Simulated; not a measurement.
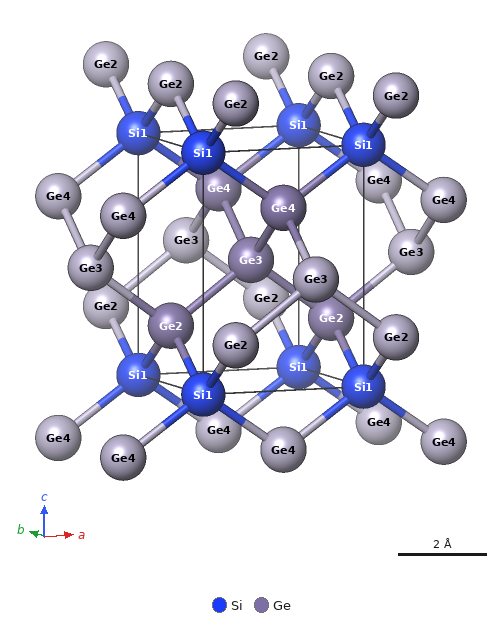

Fig. 1: The input geometry (ball-and-stick view of the cell of the calculation, seen slightly off an axis; neighbours outside the cell are drawn fainter; atoms are numbered from 1 in the order of the input). An atom can appear more than once, as a periodic image. Near neighbours in the periodic cell (some may lie outside the picture): Si has 4 Ge at 2.41 Å; Ge has 2 Ge at 2.45 Å and 2 Si at 2.41 Å; Ge has 4 Ge at 2.45 Å.

# Single-point calculation, with input and output: Ge3Si

The run: single-point calculation of Ge3Si (4 atoms in the cell). Method and program: independent-particle optics of r2SCAN bands, plane waves, PAW, no spin polarisation.

The structure was built on a prototype by a generator. The geometry comes from this level: r2SCAN. Figures and captions count atoms from 1; the log counts them from 0 in places.

### The input
```yaml
crystal:
  lattice:
    - [3.9699077036, 0.0, 0.0]
    - [0.0, 3.9699077036, 0.0]
    - [0.0, 0.0, 5.5939547077]
  atoms:
    - { symbol: Si, position: [0.0, 0.0, 0.0] }
    - { symbol: Ge, position: [0.0, 0.5, 0.2442925745] }
    - { symbol: Ge, position: [0.5, 0.5, 0.5] }
    - { symbol: Ge, position: [0.5, 0.0, 0.7557074255] }
kpoints:
  mp_grid: { grid: [6, 6, 4] }
hamiltonian:
  xc: r2scan
scf:
  occupations: { method: fixed }
output:
  optics:
    e_range: [0, 12]
    de: 0.05
    sigma: 0.1
    bands: { spectra_wanted_up_to: 12 }
```

Hardware: 4 threads of Arm Neoverse V2, 24 GiB of memory available, shared host.

Launch command:
```bash
dft run input.yaml --threads 4 --pin off --max-ram 3686MiB --backend cpu --events-out ev --progress --plain --runs-dir out
```

### Output
```
Engine: dft, aarch64-unknown-linux-gnu
Pseudopotentials: kind: paw
Pseudopotential: Si, paw, valence charge 4, recommended cutoff 500 eV (meta_gga), Si.paw
Pseudopotential: Ge, paw, valence charge 14, recommended cutoff 500 eV (meta_gga), Ge.paw
Functional definition: r2SCAN
  parameter k0 = 0.174
  parameter k1 = 0.065
  parameter a1 = 4.9479
  exchange = r2scan_x(k0 = k0, k1 = k1, a1 = a1)
  correlation = r2scan_c
Crystal: 4 atoms, lattice volume = 88.162 Å³
Basis set: ecut = 500 eV, 2245 PW (Γ), exchange–correlation on 120×120×180 points (64 copies of the dense FFT grid, shifted against one another)
Bands: 28, of which v1, the nominal top of the filled ones, is band 23 counted from 1 (22 counted from 0)
Symmetry: 8 space group operations
Space group: P-4m2 (ITA 115), of the structure as read, at distance tolerance 4.5e-5 Å
k-points: 30 of 144 (time reversal used)
Non-local potential: Si, projectors of the file, l = 0: 2, l = 1: 2, l = 2: 2
Non-local potential: Ge, projectors of the file, l = 0: 2, l = 1: 2, l = 2: 3, l = 3: 1
PAW form: soft (Blöchl's): semilocal exchange-correlation on the pseudo side does not see the compensation charge
PAW frozen core: Si, regenerated for the run's functional (the file was generated under x = pbe(κ = 0.804, μ = 0.2195149727645171), c = pbe(β = 0.06672455060314922))
PAW frozen core: Ge, regenerated for the run's functional (the file was generated under x = pbe(κ = 0.804, μ = 0.2195149727645171), c = pbe(β = 0.06672455060314922))
PAW one-centre angular grid: Si, 302 points (default); XC on 160 Gauss nodes
PAW one-centre angular grid: Ge, 590 points (default); XC on 160 Gauss nodes
Initial density: superposition of atomic densities (neutral atoms: chi_scale 0, normalization atom), corrected by the library's trained network
Initial wavefunctions: pseudopotential atomic-orbital guess
Functional: x = r2scan, c = r2scan; τ floored in thin density (d = 2e-4 eV/Å³)
SCF iter   1: F=—  HF=-13547.711358 eV  |F-HF|=—  |Δ(HF+E_count)|=         —  Δρ=6.26e-3  dr2=2.43e-2  dr2_τ=1.21e-2  ethr=1.77e-3  ⟨swp⟩=4.5  Hψ=3098  notcnv=0  defer=80
preconditioner: auto → Resta (q_TF=auto, 2.448 Å⁻¹)  ε∞=2.5  [insulator: Δε(μ)=0.528 eV  Ē_g=21.910 eV  n_scr=20 (ndim 8)  ℏωp=26.8 eV  f_vac=0.031  ε∞_Penn≈2.5]
SCF iter   2: F=—  HF=-13547.728285 eV  |F-HF|=—  |Δ(HF+E_count)|=   1.69e-2  Δρ=1.69e-3  dr2=1.61e-3  dr2_τ=5.47e-5  ethr=5.27e-5  ⟨swp⟩=2.9  Hψ=1873  notcnv=0  defer=88
SCF iter   3: F=—  HF=-13547.727997 eV  |F-HF|=—  |Δ(HF+E_count)|=   2.88e-4  Δρ=1.19e-3  dr2=5.99e-4  dr2_τ=7.10e-6  ethr=3.51e-6  ⟨swp⟩=2.0  Hψ=1562  notcnv=0  defer=88
SCF iter   4: F=—  HF=-13547.728000 eV  |F-HF|=—  |Δ(HF+E_count)|=   3.67e-6  Δρ=1.92e-4  dr2=2.34e-5  dr2_τ=2.18e-7  ethr=1.30e-6  ⟨swp⟩=2.0  Hψ=957  notcnv=0  defer=88
SCF iter   5: F=—  HF=-13547.728000 eV  |F-HF|=—  |Δ(HF+E_count)|=   3.98e-7  Δρ=2.40e-5  dr2=4.39e-7  dr2_τ=8.71e-9  ethr=5.09e-8  ⟨swp⟩=2.0  Hψ=1031  notcnv=0  defer=34
SCF iter   6: F=—  HF=-13547.728000 eV  |F-HF|=—  |Δ(HF+E_count)|=   2.07e-7  Δρ=6.12e-6  dr2=3.87e-8  dr2_τ=3.46e-10  ethr=9.55e-10  ⟨swp⟩=2.0  Hψ=1499  notcnv=0  defer=30
SCF iter   7: F=—  HF=-13547.728000 eV  |F-HF|=—  |Δ(HF+E_count)|=   1.35e-8  Δρ=2.95e-6  dr2=7.74e-9  dr2_τ=7.69e-11  ethr=8.41e-11  ⟨swp⟩=2.0  Hψ=1500  notcnv=0  defer=30
SCF iter   8: F=—  HF=-13547.728000 eV  |F-HF|=—  |Δ(HF+E_count)|=   7.12e-9  Δρ=7.35e-7  dr2=4.19e-10  dr2_τ=6.60e-12  ethr=1.68e-11  ⟨swp⟩=2.0  Hψ=1500  notcnv=0  defer=30
SCF iter   9: F=—  HF=-13547.728000 eV  |F-HF|=—  |Δ(HF+E_count)|=  1.06e-10  Δρ=1.30e-7  dr2=1.48e-11  dr2_τ=3.89e-13  ethr=1.00e-12  ⟨swp⟩=2.0  Hψ=1491  notcnv=0  defer=30
SCF iter  10: F=-13547.728000 eV  HF=-13547.728000 eV  |F-HF|=3.64e-12  |Δ(HF+E_count)|=  3.64e-12  Δρ=2.88e-8  dr2=6.73e-13  dr2_τ=1.00e-14  ethr=1.00e-12  ⟨swp⟩=8.0  Hψ=2748  notcnv=0
SCF 1 converged in 10 iterations: F = -13547.728000 eV  dr2 = 6.73e-13
  greatest PAW one-centre occupation: 0.998 electrons in one spin orbital (limit 2), on the Ge atom at site 2 (counted from 0), in its partial waves of l = 2
```

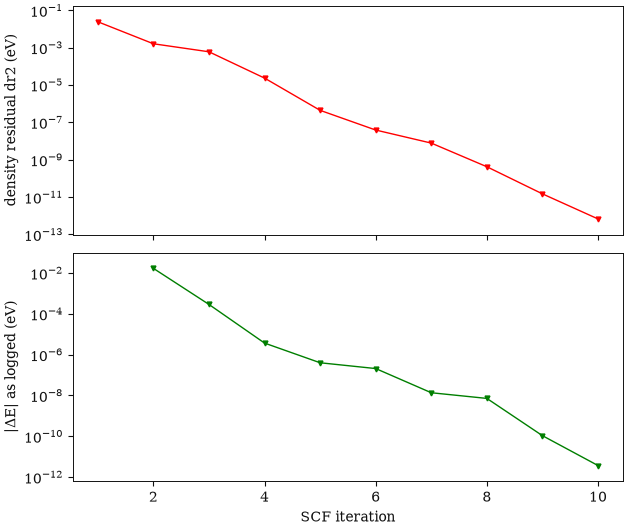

Fig. 2: Convergence of the self-consistent field: density residual dr2 and size of the energy change against the SCF iteration. The residual falls at every step.

```
NSCF: frozen V_eff on 30 k-points
Optics k sum: 0 of 30 k-points
Optics k sum: 2 of 30 k-points
Optics k sum: 3 of 30 k-points
Optics k sum: 5 of 30 k-points
Optics k sum: 6 of 30 k-points
Optics k sum: 8 of 30 k-points
Optics k sum: 9 of 30 k-points
Optics k sum: 11 of 30 k-points
Optics k sum: 12 of 30 k-points
Optics k sum: 14 of 30 k-points
Optics k sum: 15 of 30 k-points
Optics k sum: 17 of 30 k-points
Optics k sum: 18 of 30 k-points
Optics k sum: 20 of 30 k-points
Optics k sum: 21 of 30 k-points
Optics k sum: 23 of 30 k-points
Optics k sum: 24 of 30 k-points
Optics k sum: 26 of 30 k-points
Optics k sum: 27 of 30 k-points
Optics k sum: 29 of 30 k-points
Optics k sum: 30 of 30 k-points
Optics k sum: 0 of 30 k-points
Optics k sum: 2 of 30 k-points
Optics k sum: 3 of 30 k-points
Optics k sum: 5 of 30 k-points
Optics k sum: 6 of 30 k-points
Optics k sum: 8 of 30 k-points
Optics k sum: 9 of 30 k-points
Optics k sum: 11 of 30 k-points
Optics k sum: 12 of 30 k-points
Optics k sum: 14 of 30 k-points
Optics k sum: 15 of 30 k-points
Optics k sum: 17 of 30 k-points
Optics k sum: 18 of 30 k-points
Optics k sum: 20 of 30 k-points
Optics k sum: 21 of 30 k-points
Optics k sum: 23 of 30 k-points
Optics k sum: 24 of 30 k-points
Optics k sum: 26 of 30 k-points
Optics k sum: 27 of 30 k-points
Optics k sum: 29 of 30 k-points
Optics k sum: 30 of 30 k-points
output.optics: what the bands over the 49 summed would add to eps1, eps2 and the energy-loss function is held between a lower and an upper bound (6 Lanczos steps). eps1, eps2 and their loss function (loss_summed_bands) are given on every row as the summed bands alone make them. Along an axis, on a row where the two bounds hold the loss function to about 1 % of the greater of itself and 0.5 % of |1/eps|, its cell (loss_completed) is given, with the completed eps1 and eps2 that it is formed of (a cell that is left empty reads nan in the table and null in the record). The two bounds hold it so along every axis on all 241 rows up to 12.000 eV. The run works to bound the rows up to 12.000 eV and no higher ones: a peak of the loss function over that energy may be left empty with no warning. To have the run work for it, set output.optics.bands.spectra_wanted_up_to to a higher energy. perfect_screening_sum, loss_f_sum_n_eff and, beside carriers, perfect_screening_limit are those of loss_summed_bands: over the bounded function the two sums would run over rows that are not all bounded, and lack what the bands left out lay past the top of the energy grid. Bounded is said of the bands left out alone, which are those that the basis at basis.ecutwfc holds: it says nothing of that cutoff, of the k-point mesh, of what the sum inside its cells errs by (eps2_relative_error), of the factors of all_electron_strengths, nor of how far the SCF is converged. The bands left out are taken at the k-points, and what their mean over the points' cells stands off that by is in neither bound: the run's estimate of it, which the test of a row counts in, is 0.01 % of |eps| at the most among the values given; where the mean stood off by over 0.5 % the points' spread read 0.1 to 3 times that
SCF converged after 10 iterations
Free energy (F): -13547.728000 eV
Harris-Foulkes:  -13547.728000 eV  (|F-HF|=3.64e-12)
Internal energy: -13547.728000 eV  (E = F + TS)
E sigma→0 (E₀):  -13547.728000 eV
Fermi energy:    7.837231 eV
--- Per-component energies (eV) ---
  E_band       = -483.899356
  E_kinetic    = 373.530642
  E_local      = -7834.253888  (includes V_loc(G=0)·N_el)
  E_nonlocal   = 1285.443951
  E_hartree    = 3456.086731
  E_xc         = -258.886870
  E_vxc        = -253.566381  (∫ρ·V_xc dr)
  E_paw        = -6622.422559  (= ΣΔE_a)
  E_vpaw       = -980.601860  (= ΣTr[D̂ρ^β])
  E_aug_tail   = 0.000049  (compensation charges beyond the density's cutoff)
  E_vtau       = 13.374702  (kinetic-family band-sum trace: ∫τ·v_τ [+ j·A + Jᵃ·Aᵃ] dr)
  E_ewald      = -3943.892328
  E_core_change = -3.333730  (= ΣΔE_core)
  E_smearing   = -0.000000  (= −TS)
  E_closure    = 0.000000  (closes the sum)
  Σ components = -13547.728000   (vs F -13547.728000, Δ=0.00e0)
--- Band table (eV; the first three rows and the last of 30) ---
  k-point 0: bands = ["-17.4482", "-17.4482", "-17.3992", "-17.3809", "-17.3465", "-17.2565", "-17.2565", "-17.2556", "-17.2544", "-17.2280", "-17.1701", "-17.1685", "-17.1611", "-17.1247", "-17.1247", "-5.2671", "-1.3032", "-0.8845", "4.6388", "4.6388", "7.8095", "7.8372", "7.8372", "8.7450", "8.7907", "9.1836", "10.5592", "10.5592"]
  k-point 1: bands = ["-17.4484", "-17.4484", "-17.3995", "-17.3808", "-17.3460", "-17.2569", "-17.2554", "-17.2554", "-17.2527", "-17.2295", "-17.1692", "-17.1687", "-17.1610", "-17.1256", "-17.1256", "-4.9971", "-2.8641", "1.0230", "4.9111", "4.9111", "5.8370", "6.9398", "6.9398", "8.5777", "9.6124", "10.0806", "10.9261", "11.8006"]
  k-point 2: bands = ["-17.4485", "-17.4485", "-17.3997", "-17.3807", "-17.3455", "-17.2562", "-17.2544", "-17.2544", "-17.2531", "-17.2309", "-17.1686", "-17.1683", "-17.1610", "-17.1266", "-17.1266", "-4.3042", "-4.0596", "3.0811", "3.6686", "5.5781", "5.5781", "5.8683", "5.8683", "8.8560", "9.2636", "11.0183", "11.1775", "13.8071"]
  k-point 29: bands = ["-17.4612", "-17.4237", "-17.4237", "-17.3459", "-17.3155", "-17.2625", "-17.2441", "-17.2390", "-17.2390", "-17.2312", "-17.2312", "-17.1955", "-17.1410", "-17.1410", "-17.1067", "-1.2218", "-1.2218", "-1.1084", "-0.4212", "3.7511", "3.8074", "3.8235", "3.8235", "12.5201", "12.5201", "12.6785", "12.7722", "12.8915"]
```

### File optics_head.txt
```
# E[eV]	eps2_xx	eps2_yy	eps2_zz	eps2_xy	eps2_xz	eps2_yz	eps1_xx	eps1_yy	eps1_zz	eps1_xy	eps1_xz	eps1_yz	loss_summed_bands_xx	loss_summed_bands_yy	loss_summed_bands_zz	eps1_completed_xx	eps1_completed_yy	eps1_completed_zz	eps2_completed_xx	eps2_completed_yy	eps2_completed_zz	loss_completed_xx	loss_co
# format = dft-optics/6
# eps_inf(xx yy zz) = 14.731639 14.731639 14.647015
# eps_inf_bands = all
# eps_inf_summed_bands(xx yy zz) = 14.676678 14.676678 14.592076
# eps_inf_completed(xx yy zz) = 14.731639 14.731639 14.647015
# k_sum = mesh_cells
# eps2_relative_error = 0.0025
# eps_inf_relative_error = 0.0038
# f_sum_n_eff(xx yy zz) = 18.197959 18.197959 18.196459 of n_electrons = 46.000000
# f_sum_n_eff_momentum_only(xx yy zz) = 15.305741 15.305741 15.311706
# loss_f_sum_n_eff(xx yy zz) = 18.200651 18.200651 18.199107
# perfect_screening_sum(xx yy zz) = 0.931865 0.931865 0.931470
# perfect_screening_sum_on_rows(xx yy zz) = 0.931865 0.931865 0.931470
# the maxima of the summed bands' own loss function (the loss_summed_bands columns) are measured between the rows too: peak_sampling_summed_bands says what part of their heights the rows count for, and missed_extrema_summed_bands lists those of which they count for under four fifths, the half width
# peak_sampling_summed_bands_xx(least_part_sampled least_sampled_at_ev n_extrema n_missed) = 9.978696e-1 5.071634006451431 6 0
# peak_sampling_summed_bands_yy(least_part_sampled least_sampled_at_ev n_extrema n_missed) = 9.978696e-1 5.07163400645143 6 0
# peak_sampling_summed_bands_zz(least_part_sampled least_sampled_at_ev n_extrema n_missed) = 9.947095e-1 1.0786005804605778 7 0
# peak_sampling_completed and missed_extrema_completed say the same of the loss function that is bounded in the bands left out (the loss_completed columns), of its maxima between two points that are bounded alone
# peak_sampling_completed_xx(least_part_sampled least_sampled_at_ev n_extrema n_missed) = 9.979622e-1 5.0711605722627935 6 0
# peak_sampling_completed_yy(least_part_sampled least_sampled_at_ev n_extrema n_missed) = 9.979622e-1 5.071160572262793 6 0
# peak_sampling_completed_zz(least_part_sampled least_sampled_at_ev n_extrema n_missed) = 9.947388e-1 1.0786536763110586 7 0
# n_bands = 49
# n_bands_set_by = photon_energy
# the loss_summed_bands columns' heights are not shown to be converged in n_bands (drawn for output.optics.bands)
# valid_up_to_ev = 20.399035
# least_direct_gap_ev = 9.078079e-1 at k(fractional) = 0.000000 0.000000 0.000000, k_point = 0, channel = 0, bands = 22 23 (counted from 0)
# evaluated_top_ev = 48.950000
# all_electron_strengths = true
# band_completion = completed
# the eps1, eps2 and loss_summed_bands columns, and eps_inf_summed_bands or eps1_interband_at_0, are the summed bands' own on every row. eps_inf is eps_inf_completed where that is given along all three axes. loss_summed_bands is the loss function of that eps1 and eps2 (beside carriers the total's).
# response = whole
# tolerance = 0.01
# method = lanczos_chains
# lanczos_steps = 6
# chains_run = together
# ended_by = wanted_rows_settled
# boundable_up_to_ev = 20.399027
# wanted_up_to_ev = 12.000000
# the run works to bound the rows up to wanted_up_to_ev and no higher ones, so that a peak of the completed columns over that energy may read nan with no warning: a higher spectra_wanted_up_to under output.optics.bands (a deck at auto types it in the place of auto) has the run work for it too
# change_inside_cells = 0.0001 (estimated)
# the bands left out are taken at the k-points, and what their mean over the points' cells stands off that by is in neither bound: this much, as a part of |eps| at the most among the values given, which the test of a row counts in (under method = linear_solves it holds an estimate of how far a sum a
# bound_at_0(xx yy zz) = bounded bounded bounded
# rows_by_bound_xx(bounded bounds_too_wide limited_by_band_error limited_by_mesh_spread above_boundable_range not_finite) = 241 0 0 0 0 0
# rows_by_bound_yy(bounded bounds_too_wide limited_by_band_error limited_by_mesh_spread above_boundable_range not_finite) = 241 0 0 0 0 0
# rows_by_bound_zz(bounded bounds_too_wide limited_by_band_error limited_by_mesh_spread above_boundable_range not_finite) = 241 0 0 0 0 0
# bounded_ranges_ev_xx = 0.000000-12.000000
# bounded_ranges_ev_yy = 0.000000-12.000000
# bounded_ranges_ev_zz = 0.000000-12.000000
```

### Results in brief

| quantity | value |
| --- | --- |
| outcome | converged |
| space group (tolerance 0.01 Å) | P-4m2 (115) |
| electrons treated | 46 |
| free energy | −13547.7280 eV |
| Fermi energy | 7.837 eV |
| gap on the k-point mesh | 0.57 eV |
| wall time | 39 s (CPU time 2.5 min) |
| peak memory | 1.1 GiB |
